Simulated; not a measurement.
# LiCl (001) on Cu(100): work function and capacitance, part 2 of 5

Aim: how a film of LiCl (001) changes the work function of Cu(100), and how thick it looks to a field.

Plane-wave DFT, PBE-D3(BJ), built-in PAW.

So far, work function, upper face (eV): step 2 (the bare metal) 4.53.

### Step 3. Film on the metal, relaxed, 10 atoms, units 1

System of this step: 1 unit of LiCl (001) on Cu(100). The cell holds 10 atoms: 8 Cu, 1 Li and 1 Cl. Its edges and angles: a = 3.635 Å, b = 3.635 Å, c = 26.116 Å, α = 90.0°, β = 90.0°, γ = 90.0°. Regions: metal, 8 atoms (8 Cu); film, 2 atoms (1 Li and 1 Cl). Vacuum lies along c.

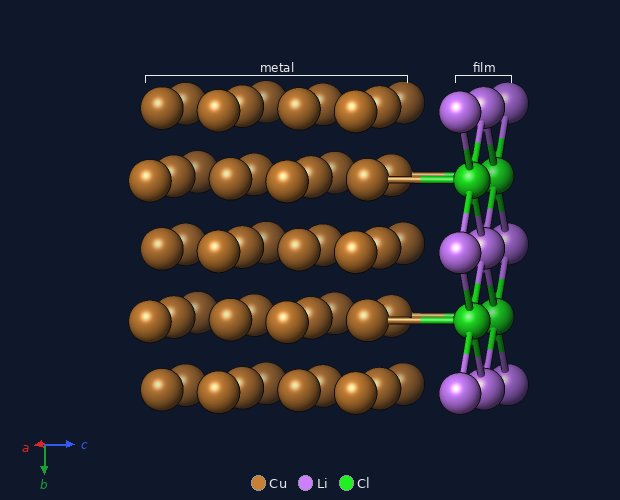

The cell of this step (copper orange, lithium purple, chlorine green). 2×2×1 cells are drawn. Some periodic images of atoms are drawn too.

The structure is relaxed first, because levels and dipoles at a surface follow the positions of the outer atoms.

input.yaml

```yaml
crystal:
  lattice:
    - [3.63452886, 0.0, 0.0]
    - [0.0, 3.63452886, 0.0]
    - [0.0, 0.0, 26.1157442333]
  atoms:
    - { symbol: Cu, position: [0.0, 0.5, 0.3446197022] }
    - { symbol: Cu, position: [0.5, 0.0, 0.3446197022] }
    - { symbol: Cu, position: [0.0, 0.0, 0.4133616864] }
    - { symbol: Cu, position: [0.5, 0.5, 0.4133616864] }
    - { symbol: Cu, position: [0.0, 0.5, 0.4821036706] }
    - { symbol: Cu, position: [0.5, 0.0, 0.4821036706] }
    - { symbol: Cu, position: [0.0, 0.0, 0.5508456548] }
    - { symbol: Cu, position: [0.5, 0.5, 0.5508456548] }
    - { symbol: Li, position: [0.0, 0.0, 0.6553802978] }
    - { symbol: Cl, position: [0.5, 0.5, 0.6553802978] }
kpoints:
  mp_grid: { grid: [10, 10, 1] }
hamiltonian:
  xc: pbe
  dispersion: d3bj
scf:
  occupations: { method: fermi_dirac, width: 0.1 }
  convergence: { dr2_threshold: 1.0e-09 }
efield:
  axis: 3
  dipole_correction: true
  ramp_position: 0.97
  ramp_width: 0.06
relax:
  f_tol: 0.01
  max_steps: 90
  constraints: [{ sites: [0, 1, 2, 3] }]
output:
  write_potential: true
  write_density: true
  volumetric_format: npy
```

Run with:

```sh
$ dft run input.yaml --threads 4 --pin off --max-ram 12288MiB --backend cpu --events-out ev --progress --plain --runs-dir out
```

Numbers of over 12 decimals in the logs are rounded to 6 here.

The program printed:

```text
[...]
Crystal: 10 atoms, lattice volume = 344.984 Å³
Basis set: ecut = 420 eV, 6703 PW (Γ), exchange–correlation on 50×50×360 points (8 copies of the dense FFT grid, shifted against one another)
Bands: 98, of which v1, the nominal top of the filled ones, is band 81 counted from 1 (80 counted from 0)
Symmetry: 8 space group operations
[...]
k-points: 21 of 100
[...]
SCF iter   1: F=—  HF=-54290.342141 eV  |F-HF|=—  |Δ(HF+E_count)|=         —  Δρ=1.65e-3  dr2=1.70e-2  ethr=1.77e-3  p=0.088 e·Å  D=4.62e-2 V/Å  ΔV_dip=-1.21 eV  dr2_dipole=1.18e-4  V_vac-E_F(+/−)=3.26/4.46 eV  ⟨swp⟩=7.9  Hψ=8801  notcnv=0  defer=81
[...]
SCF iter  13: F=-54290.351765 eV  HF=-54290.351765 eV  |F-HF|=8.08e-9  |Δ(HF+E_count)|=   1.67e-9  Δρ=2.63e-7  dr2=4.06e-10  ethr=1.00e-12  p=0.093 e·Å  D=4.88e-2 V/Å  ΔV_dip=-1.27 eV  dr2_dipole=1.05e-10  V_vac-E_F(+/−)=3.24/4.51 eV  ⟨swp⟩=6.5  Hψ=12241  notcnv=0
SCF 1 converged in 13 iterations: F = -54290.351765 eV  dr2 = 4.06e-10
[...]
relax step   1: F+E_penalty+E_count = -54290.35176541 eV  Δ(F+E_penalty+E_count) = +0.000e0 eV  max|allowed force component| = 6.946e-1 eV/Å  Δτ_max = 0.0000 Å  (13 SCF iters, accepted)
[...]
SCF iter  13: F=-54290.408048 eV  HF=-54290.408048 eV  |F-HF|=1.45e-9  |Δ(HF+E_count)|=   3.78e-9  Δρ=2.88e-7  dr2=2.63e-10  ethr=1.00e-12  p=0.029 e·Å  D=1.51e-2 V/Å  ΔV_dip=-0.39 eV  dr2_dipole=8.32e-12  V_vac-E_F(+/−)=4.11/4.50 eV  ⟨swp⟩=7.7  Hψ=11002  notcnv=0
SCF 2 converged in 13 iterations: F = -54290.408048 eV  dr2 = 2.63e-10
relax step   2: F+E_penalty+E_count = -54290.40804794 eV  Δ(F+E_penalty+E_count) = -5.628e-2 eV  max|allowed force component| = 4.916e-1 eV/Å  Δτ_max = 0.1876 Å  (13 SCF iters, accepted)
SCF iter   1: F=—  HF=-54290.453864 eV  |F-HF|=—  |Δ(HF+E_count)|=         —  Δρ=4.87e-3  dr2=5.33e-2  ethr=5.07e-4  p=0.029 e·Å  D=1.51e-2 V/Å  ΔV_dip=-0.39 eV  dr2_dipole=4.87e-3  V_vac-E_F(+/−)=4.10/4.50 eV  ⟨swp⟩=4.3  Hψ=4603  notcnv=1  defer=148
[...]
SCF iter  12: F=-54290.436146 eV  HF=-54290.436146 eV  |F-HF|=6.68e-9  |Δ(HF+E_count)|=   5.15e-8  Δρ=5.82e-7  dr2=7.79e-10  ethr=1.00e-12  p=0.040 e·Å  D=2.07e-2 V/Å  ΔV_dip=-0.54 eV  dr2_dipole=3.48e-11  V_vac-E_F(+/−)=3.95/4.49 eV  ⟨swp⟩=7.0  Hψ=13380  notcnv=0
SCF 3 converged in 12 iterations: F = -54290.436146 eV  dr2 = 7.79e-10
[...]
relax step   3: F+E_penalty+E_count = -54290.43614601 eV  Δ(F+E_penalty+E_count) = -2.810e-2 eV  max|allowed force component| = 1.809e-1 eV/Å  Δτ_max = 0.0983 Å  (12 SCF iters, accepted)
[...]
relax step   4: F+E_penalty+E_count = -54290.44233489 eV  Δ(F+E_penalty+E_count) = -6.189e-3 eV  max|allowed force component| = 7.495e-2 eV/Å  Δτ_max = 0.0319 Å  (10 SCF iters, accepted)
[...]
relax step   5: F+E_penalty+E_count = -54290.44538378 eV  Δ(F+E_penalty+E_count) = -3.049e-3 eV  max|allowed force component| = 4.044e-2 eV/Å  Δτ_max = 0.0346 Å  (10 SCF iters, accepted)
SCF iter   1: F=—  HF=-54290.448164 eV  |F-HF|=—  |Δ(HF+E_count)|=         —  Δρ=8.16e-4  dr2=4.93e-3  ethr=3.58e-5  p=0.052 e·Å  D=2.72e-2 V/Å  ΔV_dip=-0.71 eV  dr2_dipole=4.34e-5  V_vac-E_F(+/−)=3.78/4.49 eV  ⟨swp⟩=4.1  Hψ=4506  notcnv=0  defer=160
[...]
SCF iter  11: F=-54290.446540 eV  HF=-54290.446540 eV  |F-HF|=4.71e-9  |Δ(HF+E_count)|=   5.54e-9  Δρ=1.76e-7  dr2=9.71e-11  ethr=1.00e-12  p=0.055 e·Å  D=2.90e-2 V/Å  ΔV_dip=-0.76 eV  dr2_dipole=4.92e-12  V_vac-E_F(+/−)=3.73/4.49 eV  ⟨swp⟩=7.1  Hψ=10949  notcnv=0
SCF 6 converged in 11 iterations: F = -54290.446540 eV  dr2 = 9.71e-11
relax step   6: F+E_penalty+E_count = -54290.44653987 eV  Δ(F+E_penalty+E_count) = -1.156e-3 eV  max|allowed force component| = 8.228e-3 eV/Å  Δτ_max = 0.0485 Å  (11 SCF iters, accepted)
NSCF: frozen V_eff on 21 k-points
the band table was solved once a step of the walk had ended and its energy, with any forces and stress, was formed, with the checks that follow a solve (11065 applications of the Hamiltonian). They found nothing against the state; the energy, forces and stress were not computed again (output.eigenvalues in the input reference)
SCF converged after 11 iterations
Free energy (F): -54290.446540 eV
[...]
Internal energy: -54290.360936 eV  (E = F + TS)
E sigma→0 (E₀):  -54290.403738 eV
Entropy (-TS):   -0.085604 eV (-8.560 meV/atom)
Fermi energy:    2.541429 eV
Dipole field:    D = 0.028950 V/Å  (p = 0.055194 e·Å, saw-weighted, corrected)
Work function:   Φ+ = 3.7295 eV   Φ− = 4.4855 eV
[...]
--- Forces (eV/Å), atoms counted from 1 ---
  atom   1  Cu     0.00000000     0.00000000     0.28972152
  atom   2  Cu     0.00000000    -0.00000000     0.28972152
  atom   3  Cu    -0.00000000    -0.00000000    -0.32449178
  atom   4  Cu    -0.00000000    -0.00000000    -0.27355430
  atom   5  Cu     0.00000000     0.00000000     0.00822778
  atom   6  Cu    -0.00000000     0.00000000     0.00822778
  atom   7  Cu    -0.00000000     0.00000000    -0.00376776
  atom   8  Cu    -0.00000000     0.00000000    -0.00385880
  atom   9  Li     0.00000000    -0.00000000     0.00201068
  atom  10  Cl     0.00000000     0.00000000     0.00776025
  max |Σ_I F_I| component: 3.10e-6 eV/Å
--- Band table (eV; the first three rows and the last of 21) ---
  k-point 0: bands = [... 77 lower, 1.0958, 1.2557, 1.4651, 2.4978, 4.0385, 4.7944, 4.7944, 5.6038, ... 13 higher]
  k-point 1: bands = [... 77 lower, 1.1120, 1.1971, 1.3844, 2.6695, 4.0525, 4.2543, 5.0561, 5.6346, ... 13 higher]
  k-point 2: bands = [... 77 lower, 1.0961, 1.2185, 1.3265, 2.7102, 3.0922, 4.4750, 4.8415, 5.7427, ... 13 higher]
  k-point 20: bands = [... 77 lower, 1.9279, 2.1781, 2.1781, 2.2488, 2.3560, 2.3560, 2.4792, 2.4795, ... 13 higher]
--- Relaxed structure (6 steps of the walk, 6 accepted, 0 SCFs on fresh bases) ---
  F+E_penalty+E_count = -54290.44653987 eV   max|allowed force component| = 8.228e-3 eV/Å
  atoms:
    - { symbol: Cu, position: [0.0, 0.500000, 0.3446197022] }
    - { symbol: Cu, position: [0.500000, 0.0, 0.3446197022] }
    - { symbol: Cu, position: [0.0, 0.0, 0.4133616864] }
    - { symbol: Cu, position: [0.500000, 0.500000, 0.4133616864] }
    - { symbol: Cu, position: [-1.514670897737115e-18, 0.500000, 0.481019] }
    - { symbol: Cu, position: [0.500000, 0, 0.481019] }
    - { symbol: Cu, position: [-1.0613583917080208e-17, 0, 0.543243] }
    - { symbol: Cu, position: [0.500000, 0.500000, 0.551727] }
    - { symbol: Li, position: [-1.8385793183520344e-17, 0, 0.642210] }
    - { symbol: Cl, position: [0.500000, 0.500000, 0.650584] }
```

It took 2.5 min on 4 threads of Arm Neoverse V1, shared host; peak memory 1.3 GiB; 9.8 min of CPU time.

This run has no spin polarisation, although Cu can carry a moment.

The steps of the relaxation:

| step | energy less that of the first step (eV) | largest force component (eV/Å) |
| --- | --- | --- |
| 1 | 0.0000 | 0.6946 |
| 2 | -0.0563 | 0.4916 |
| 3 | -0.0844 | 0.1809 |
| 4 | -0.0906 | 0.0750 |
| 5 | -0.0936 | 0.0404 |
| 6 | -0.0948 | 0.0082 |

Forces are held to the 8 operations that the run works with; a distortion that breaks them can't arise in this run.

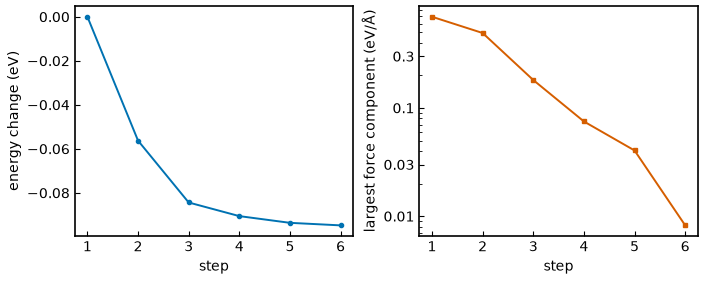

Energy and largest force along the relaxation.

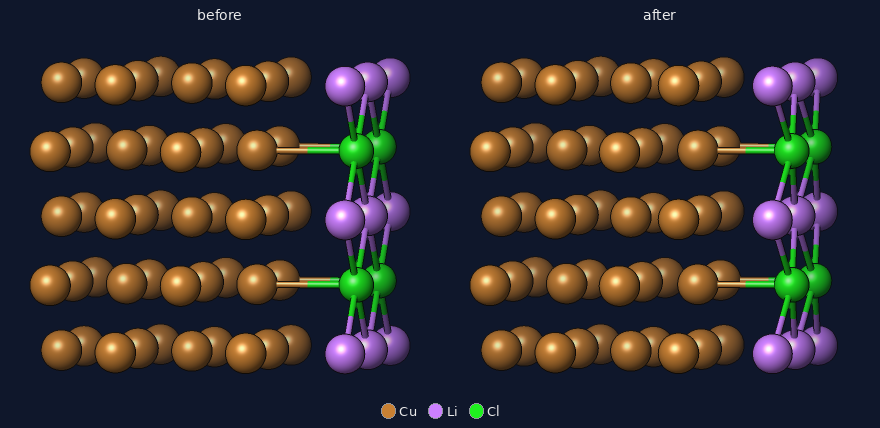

The structure before and after the relaxation, drawn at the same scale.

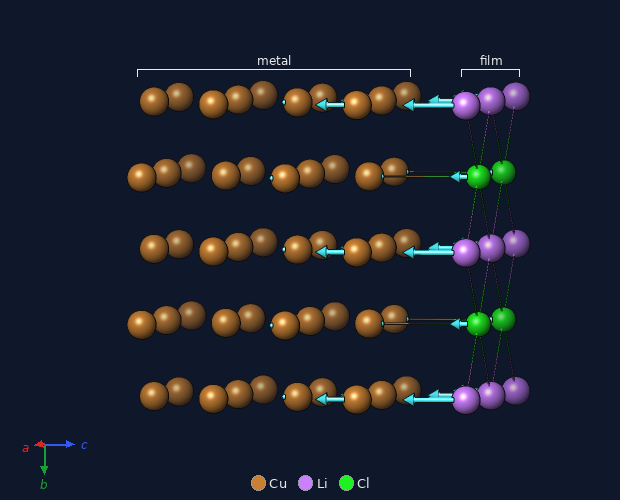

Displacements in the relaxation, exaggerated; the longest in the cell stands for 0.34 Å. 2×2×1 cells are drawn. Some periodic images of atoms are drawn too.

The atoms that moved most (Å):

| atom | dx | dy | dz | length |
| --- | --- | --- | --- | --- |
| Li9 | 0.000 | 0.000 | -0.344 | 0.344 |
| Cu7 | 0.000 | 0.000 | -0.199 | 0.199 |
| Cl10 | 0.000 | 0.000 | -0.125 | 0.125 |
| Cu5 | 0.000 | 0.000 | -0.028 | 0.028 |
| Cu6 | 0.000 | 0.000 | -0.028 | 0.028 |
| Cu8 | 0.000 | 0.000 | 0.023 | 0.023 |

Numbers from this step:

```yaml
energy_at_zero_smearing: -54290.4037 eV
work_function_upper_face: 3.729 eV
work_function_lower_face: 4.486 eV
dipole_along_the_normal: 0.05519 e·Å
step_between_the_vacuum_levels: -0.7561 eV
```

Running mean over 1.795 and then 2.57 Å of the planar mean; the ramp of the sawtooth is left out. Electron's electrostatic potential energy less the Fermi level against z:

| z (Å) | electron's electrostatic potential energy less the Fermi level (eV) |
| --- | --- |
| 4 | 4.48 |
| 6 | 4.34 |
| 8 | -1.80 |
| 10 | -8.57 |
| 12 | -9.01 |
| 14 | -7.88 |
| 16 | -3.44 |
| 18 | -0.317 |
| 20 | 3.67 |
| 22 | 3.73 |

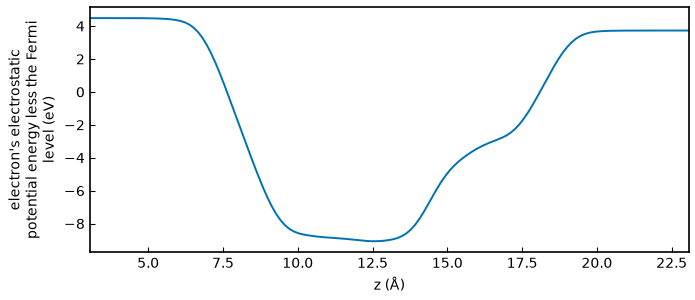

Electron's electrostatic potential energy less the Fermi level, plotted against z.

The relaxation took 6 steps and lowered the energy by 0.095 eV; the largest force on the free atoms ends at 0.0082 eV/Å.

The work function is now 3.73 eV, -0.80 eV from the bare metal.

### Step 4. Single point, 10 atoms, units 1, field 0.1 V/Å

A sawtooth potential applies the field, turning back in the middle of the vacuum. With the dipole correction the typed value is the field outside the slab. The induced dipole is small, so the SCF threshold is tight.

input.yaml

```yaml
crystal:
  lattice:
    - [3.63452886, 0.0, 0.0]
    - [0.0, 3.63452886, 0.0]
    - [0.0, 0.0, 26.1157442333]
  atoms:
    - { symbol: Cu, position: [0.0, 0.5, 0.3446197022] }
    - { symbol: Cu, position: [0.5, 0.0, 0.3446197022] }
    - { symbol: Cu, position: [0.0, 0.0, 0.4133616864] }
    - { symbol: Cu, position: [0.5, 0.5, 0.4133616864] }
    - { symbol: Cu, position: [0.0, 0.5, 0.4810187056] }
    - { symbol: Cu, position: [0.5, 0.0, 0.4810187056] }
    - { symbol: Cu, position: [0.0, 0.0, 0.5432431011] }
    - { symbol: Cu, position: [0.5, 0.5, 0.5517270518] }
    - { symbol: Li, position: [0.0, 0.0, 0.6422104788] }
    - { symbol: Cl, position: [0.5, 0.5, 0.650584259] }
kpoints:
  mp_grid: { grid: [10, 10, 1] }
hamiltonian:
  xc: pbe
  dispersion: d3bj
scf:
  occupations: { method: fermi_dirac, width: 0.1 }
  convergence: { dr2_threshold: 1.0e-10 }
efield:
  axis: 3
  dipole_correction: true
  ramp_position: 0.9478
  ramp_width: 0.0898
  amplitude: 0.1
output:
  write_potential: true
  write_density: true
  volumetric_format: npy
```

The program printed:

```text
[...]
Crystal: 10 atoms, lattice volume = 344.984 Å³
Basis set: ecut = 420 eV, 6703 PW (Γ)
Bands: 98, of which v1, the nominal top of the filled ones, is band 81 counted from 1 (80 counted from 0)
Symmetry: 8 space group operations
[...]
k-points: 21 of 100
[...]
SCF iter   1: F=—  HF=-54297.306083 eV  |F-HF|=—  |Δ(HF+E_count)|=         —  Δρ=1.32e-1  dr2=4.03e1  ethr=3.10e-3  p=0.078 e·Å  D=4.08e-2 V/Å  ΔV_dip=-1.07 eV  dr2_dipole=6.63e-1  V_vac-E_F(+/−)=5.06/3.82 eV  ⟨swp⟩=9.4  Hψ=9577  notcnv=0  defer=73
[...]
SCF iter  20: F=-54290.455761 eV  HF=-54290.455761 eV  |F-HF|=2.11e-10  |Δ(HF+E_count)|=  4.37e-11  Δρ=1.41e-7  dr2=4.80e-11  ethr=1.00e-12  p=0.129 e·Å  D=6.76e-2 V/Å  ΔV_dip=-1.77 eV  dr2_dipole=8.72e-14  V_vac-E_F(+/−)=4.38/3.84 eV  ⟨swp⟩=3.1  Hψ=4470  notcnv=0
SCF 1 converged in 20 iterations: F = -54290.455761 eV  dr2 = 4.80e-11
[...]
SCF converged after 20 iterations
Free energy (F): -54290.455761 eV
[...]
Internal energy: -54290.370042 eV  (E = F + TS)
E sigma→0 (E₀):  -54290.412901 eV
Entropy (-TS):   -0.085719 eV (-8.572 meV/atom)
Fermi energy:    2.510022 eV
Dipole field:    D = 0.067630 V/Å  (p = 0.128936 e·Å, saw-weighted, corrected)
Work function:   not extracted (applied field tilts the vacuum); planar V_es + V_field profile in the machine report
[...]
--- Band table (eV; the first three rows and the last of 21) ---
  k-point 0: bands = [... 77 lower, 1.0629, 1.2265, 1.4319, 2.4612, 4.0181, 4.7634, 4.7634, 5.7525, ... 13 higher]
  k-point 1: bands = [... 77 lower, 1.0801, 1.1676, 1.3513, 2.6336, 4.0215, 4.2316, 5.0251, 5.7580, ... 13 higher]
  k-point 2: bands = [... 77 lower, 1.0653, 1.1861, 1.2973, 2.6793, 3.0567, 4.4431, 4.8174, 5.7118, ... 13 higher]
  k-point 20: bands = [... 77 lower, 1.8975, 2.1458, 2.1458, 2.2187, 2.3281, 2.3281, 2.4450, 2.4454, ... 13 higher]
```

Wall time 49 s (4 threads); peak memory 1.4 GiB.

The column dr2 measures how far the density is from self-consistency, as an energy; F and HF (Harris–Foulkes) agree once it is small.

Numbers from this step:

```yaml
energy_at_zero_smearing: -54290.4129 eV
dipole_along_the_normal: 0.1289 e·Å
```

The dipole is 0.129 e·Å.

### Step 5. Atoms held, 10 atoms, units 1, field -0.1 V/Å

input.yaml: that of step 4 with these lines changed.

```diff
@@ -29,3 +29,3 @@
   ramp_width: 0.0898
-  amplitude: 0.1
+  amplitude: -0.1
 output:
```

The program printed:

```text
[...]
Crystal: 10 atoms, lattice volume = 344.984 Å³
Basis set: ecut = 420 eV, 6703 PW (Γ)
Bands: 98, of which v1, the nominal top of the filled ones, is band 81 counted from 1 (80 counted from 0)
Symmetry: 8 space group operations
[...]
k-points: 21 of 100
[...]
SCF iter   1: F=—  HF=-54297.269094 eV  |F-HF|=—  |Δ(HF+E_count)|=         —  Δρ=1.31e-1  dr2=4.00e1  ethr=3.10e-3  p=-0.078 e·Å  D=-4.08e-2 V/Å  ΔV_dip=1.06 eV  dr2_dipole=6.70e-1  V_vac-E_F(+/−)=3.84/5.10 eV  ⟨swp⟩=9.7  Hψ=9722  notcnv=0  defer=48
[...]
SCF iter  20: F=-54290.444722 eV  HF=-54290.444722 eV  |F-HF|=5.89e-10  |Δ(HF+E_count)|=  4.37e-10  Δρ=1.67e-7  dr2=6.75e-11  ethr=1.00e-12  p=-0.019 e·Å  D=-9.72e-3 V/Å  ΔV_dip=0.25 eV  dr2_dipole=1.17e-13  V_vac-E_F(+/−)=3.01/5.09 eV  ⟨swp⟩=3.5  Hψ=4573  notcnv=0
SCF 1 converged in 20 iterations: F = -54290.444722 eV  dr2 = 6.75e-11
[...]
SCF converged after 20 iterations
Free energy (F): -54290.444722 eV
[...]
Internal energy: -54290.359208 eV  (E = F + TS)
E sigma→0 (E₀):  -54290.401965 eV
Entropy (-TS):   -0.085514 eV (-8.551 meV/atom)
Fermi energy:    2.560453 eV
Dipole field:    D = -0.009715 V/Å  (p = -0.018521 e·Å, saw-weighted, corrected)
Work function:   not extracted (applied field tilts the vacuum); planar V_es + V_field profile in the machine report
[...]
--- Band table (eV; the first three rows and the last of 21) ---
  k-point 0: bands = [... 77 lower, 1.1164, 1.2726, 1.4860, 2.5214, 4.0441, 4.8130, 4.8130, 5.4160, ... 13 higher]
  k-point 1: bands = [... 77 lower, 1.1316, 1.2142, 1.4052, 2.6925, 4.0711, 4.2617, 5.0748, 5.4673, ... 13 higher]
  k-point 2: bands = [... 77 lower, 1.1146, 1.2387, 1.3435, 2.7287, 3.1148, 4.4941, 4.8483, 5.6820, ... 13 higher]
  k-point 20: bands = [... 77 lower, 1.9461, 2.1980, 2.1980, 2.2665, 2.3716, 2.3716, 2.5011, 2.5014, ... 13 higher]
```

Run time: 49 s. Hardware: 4 threads; peak memory 1.4 GiB.

This step gave:

```yaml
energy_at_zero_smearing: -54290.4020 eV
dipole_along_the_normal: -0.01852 e·Å
```

The dipole is -0.0185 e·Å.

### Step 6. Response with the atoms held

This step: plane-wave DFT, PBE-D3(BJ), built-in PAW; a film on a metal in a field, atoms held.

The two fields give this film's response with the atoms held: the electronic part.

Numbers from this step:

```
equivalent conductor thickness p/(ε₀AE) : 10.10 Å
distance between the outer atoms        : 7.990 Å
vacuum-equivalent thickness             : -0.5764 Å
film thickness                          : 2.582 Å
```

Local field over the applied field, running mean. From the potentials at -0.1 and 0.1 V/Å; running mean over 1.795 and then 2.57 Å. Local field over applied field against z:

| z (Å) | local field over applied field |
| --- | --- |
| 6 | 0.904 |
| 8 | 0.327 |
| 10 | -2.0e-5 |
| 12 | 0.00714 |
| 14 | 0.0354 |
| 16 | 0.192 |
| 18 | 0.531 |
| 20 | 0.955 |

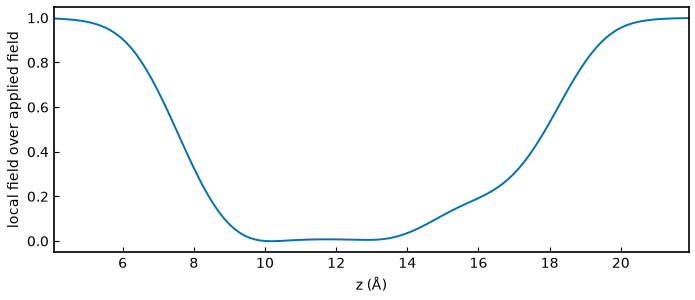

Local field over applied field, plotted against z.

The induced electron density oscillates, so the rows of the table below give means over windows of 2 Å about each position, cut where the curve ends. Its maxima inside the range that stand out by 2 % of the span (Å: e/Å³ per V/Å): 8.0: 0.00399, 10.3: 2.2e-4, 13.5: 4.6e-4, 16.2: 0.00117. Its minima: 9.6: -5.0e-4, 11.9: -2.0e-4, 15.1: -0.00231, 17.8: -0.00356.

Electrons, planar mean, per unit field. Induced electron density against z; means over each step:

```
z (Å)  induced electron density (e/Å³ per V/Å)
    6                                   5.4e-4
    8                                  0.00233
   10                                  -1.2e-4
   12                                  -6.3e-5
   14                                  -2.3e-4
   16                                  -1.2e-4
   18                                 -0.00212
   20                                  -2.3e-4
```

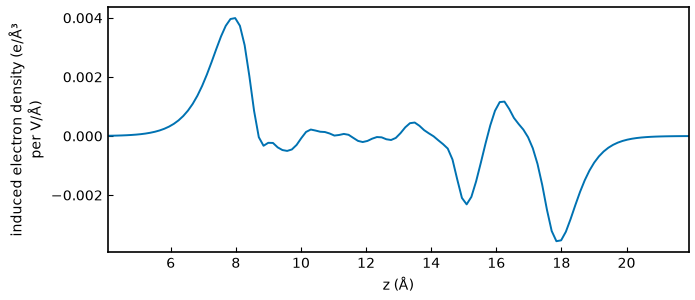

Induced electron density against z.

By hand: between -0.1 and 0.1 V/Å the dipole changes by 0.1475 e·Å, a slope of 0.7373 e·Å²/V. A perfect conductor of thickness t has p = ε₀AEt, so t = 180.95 × 0.7373 / 13.210 = 10.10 Å (e/ε₀ = 180.95 V·Å, A in Å²).

From the metal's top layer to the film's top atom it is 2.6 Å, gap included. Seen from far outside, the potential is that of a bare conductor whose surface lies 0.58 Å over the top atom: the vacuum-equivalent thickness, -0.58 Å.

[end of part 2 of 5]

[Logs are printed without paths, hosts, clocks, repeated set-up lines and the standing remarks that a program may print on its own settings, such as how far it seeks lower states.]

[Hosts, paths, dates, database ids (printed as entryN), source tags and the programs' standing remarks are cut or masked in the printed files.]

[Maps of the electrostatic potential energy from the program leave out the sawtooth potential of an applied field or a dipole correction, so their vacuum need not be flat; planar profiles and work functions include it.]
